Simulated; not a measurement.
A series of calculations on C3H5B

### Relaxation

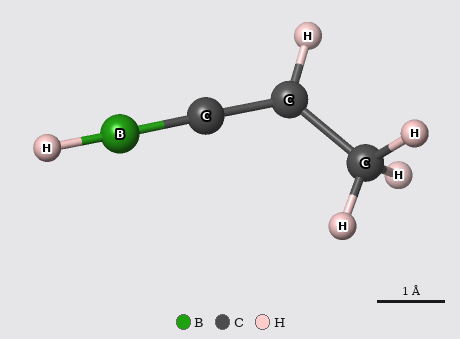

Starting structure of C$_{3}$H$_{5}$B. A ball-and-stick model, seen at a tilt.

The run was meant to prepare an end point of a later path (torsion) calculation, from a guessed geometry; whether the relaxed structure still is that end point isn't judged here.

Level of theory: RKS PBE-D4/def2-SVP.

The input:
```yaml
crystal:
  periodic: [false, false, false]
  atoms:
    - { symbol: B, position_ang: [-0.68382, 1.78303, -1.43087] }
    - { symbol: C, position_ang: [-0.01116, 0.9156, -0.62911] }
    - { symbol: C, position_ang: [0.6268, 0.06462, 0.15414] }
    - { symbol: C, position_ang: [0.01389, -1.14459, 0.7788] }
    - { symbol: H, position_ang: [-1.23797, 2.52317, -2.10747] }
    - { symbol: H, position_ang: [1.67831, 0.2155, 0.39815] }
    - { symbol: H, position_ang: [0.57844, -2.03472, 0.49895] }
    - { symbol: H, position_ang: [-1.02254, -1.26373, 0.47183] }
    - { symbol: H, position_ang: [0.05806, -1.05888, 1.86558] }
basis:
  gaussian: { orbitals: def2-SVP }
hamiltonian:
  xc: pbe
  dispersion: d4
relax:
  f_tol: 0.015
  max_steps: 40
```

Run as
```bash
dft run input.yaml --threads 1 --pin off --max-ram 2048MiB --backend cpu --events-out ev --progress --plain --runs-dir out
```

> Where does the relaxation end?

The atom that moves furthest after the best rigid fit is H5 (0.085 Å). Largest moves by element: H 0.085 Å, B 0.039 Å, C 0.020 Å. Some distances before and after: B1–H5 1.146 → 1.192 Å, C3–H6 1.090 → 1.114 Å, C2–C3 1.321 → 1.341 Å, B1–C2 1.359 → 1.371 Å. Over 4 accepted moves (5 points after the start) the energy falls by 7.78 kJ/mol. The largest force component goes from 0.84 to 0.0033 eV/Å. The line search rejected the trial step at point 4 of the run, counted from 0. The run took roughly 13 core-seconds on a shared host.

The structure at the end:

```xyz
9

B    -0.6784    1.8129   -1.4561
C    -0.0235    0.9278   -0.6391
C     0.6118    0.0607    0.1620
C     0.0136   -1.1603    0.7892
H    -1.2466    2.5840   -2.1661
H     1.6843    0.2331    0.4078
H     0.5922   -2.0652    0.4993
H    -1.0465   -1.2945    0.5054
H     0.0931   -1.0985    1.8974
```

After the run, drawn alike:

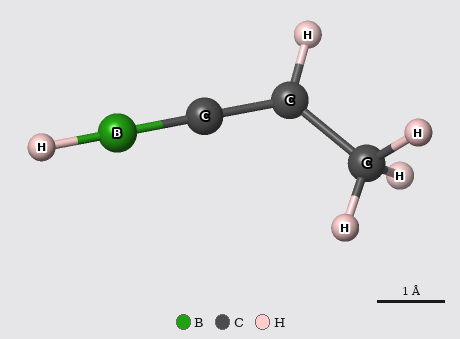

### Relaxation

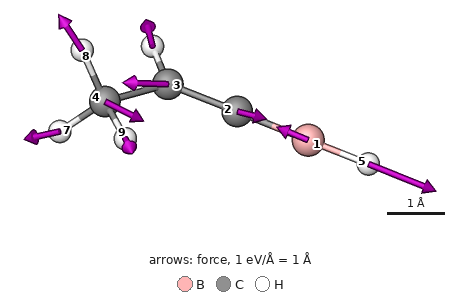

Starting geometry of C$_{3}$H$_{5}$B with the computed forces as purple arrows. The picture is a ball-and-stick view, seen from a free direction.

The run was meant to prepare an end point of a later path (torsion) calculation, from a guessed geometry; whether the relaxed structure still is that end point isn't judged here.

The calculation used an electronic-structure code, RKS PBE-D4/def2-SVP.

The input:
```yaml
crystal:
  periodic: [false, false, false]
  atoms:
    - { symbol: B, position_ang: [-0.68382, 1.78303, -1.43087] }
    - { symbol: C, position_ang: [-0.01116, 0.9156, -0.62911] }
    - { symbol: C, position_ang: [0.6268, 0.06462, 0.15414] }
    - { symbol: C, position_ang: [0.01389, -1.14459, 0.7788] }
    - { symbol: H, position_ang: [-1.23797, 2.52317, -2.10747] }
    - { symbol: H, position_ang: [1.67831, 0.2155, 0.39815] }
    - { symbol: H, position_ang: [0.02132, -1.04668, 1.86495] }
    - { symbol: H, position_ang: [0.5482, -2.04812, 0.49462] }
    - { symbol: H, position_ang: [-1.0279, -1.23122, 0.46644] }
basis:
  gaussian: { orbitals: def2-SVP }
hamiltonian:
  xc: pbe
  dispersion: d4
relax:
  f_tol: 0.015
  max_steps: 40
```

Command:
```bash
dft run input.yaml --threads 1 --pin off --max-ram 2048MiB --backend cpu --events-out ev --progress --plain --runs-dir out
```

**Is this structure relaxed? If not, where do the atoms go?**

It isn't relaxed: the largest force vector, on H5, is 1.31 eV/Å. The final displacements follow the starting forces only in part (cosine between the two patterns 0.45). The atom that moves furthest after the best rigid fit is H5 (0.095 Å). By element the largest moves are H 0.095 Å, B 0.047 Å, C 0.025 Å. Some distances before and after: B1–H5 1.146 → 1.192 Å, C3–H6 1.090 → 1.114 Å, C2–C3 1.321 → 1.341 Å, B1–C2 1.359 → 1.371 Å. Among the angles between lasting bonds that change: H7–C4–H8 109.4° → 105.5°, C3–C4–H9 109.7° → 112.0°. After 4 accepted moves (5 points after the start) the energy has fallen by 2.10 kcal/mol. Largest force component: 0.84 eV/Å at the start, 0.0056 eV/Å at the end. The line search rejected the trial step at point 4 of the run, counted from 0.

### Path

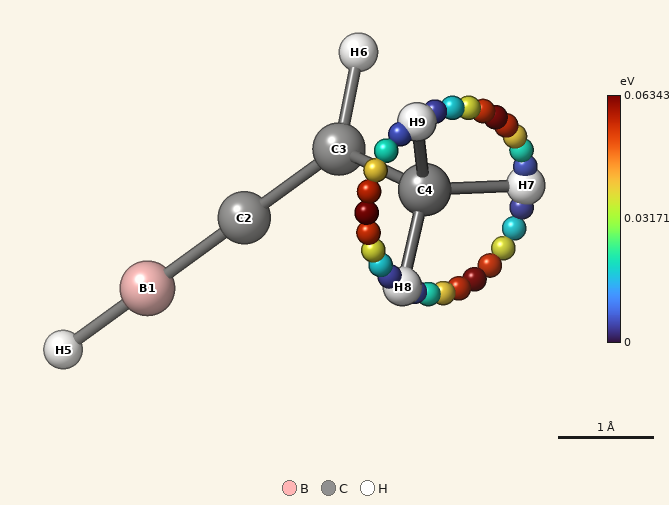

A nudged-elastic-band calculation for C3H5B. Images are numbered from 0 (start) to 10 (end). The start is drawn whole; smaller spheres mark the moving atoms (H) in the later images, joined by lines and coloured by the energy of the image relative to the start. Style: ball-and-stick. Shown from a free direction.

These are results of RKS PBE-D4/def2-SVP, not measurements. Run with 9 movable images; climbing image; force threshold 0.03 eV/Å; iteration limit 60; starting path through a guess of the saddle point.

**Describe the path and its energy.**

The motion is a rotation about the C3–C4 bond by about 120°. No bond forms or breaks between the ends. Among the angles between lasting bonds that change up to the highest image: H8–C4–H9 109.3° → 105.9°, H7–C4–H9 105.5° → 108.8°. The barrier is about 0.063 eV in both directions, with image 5 at the top; the ends have the same energy. The band is converged.

The run took roughly 120 core-seconds on a shared host.
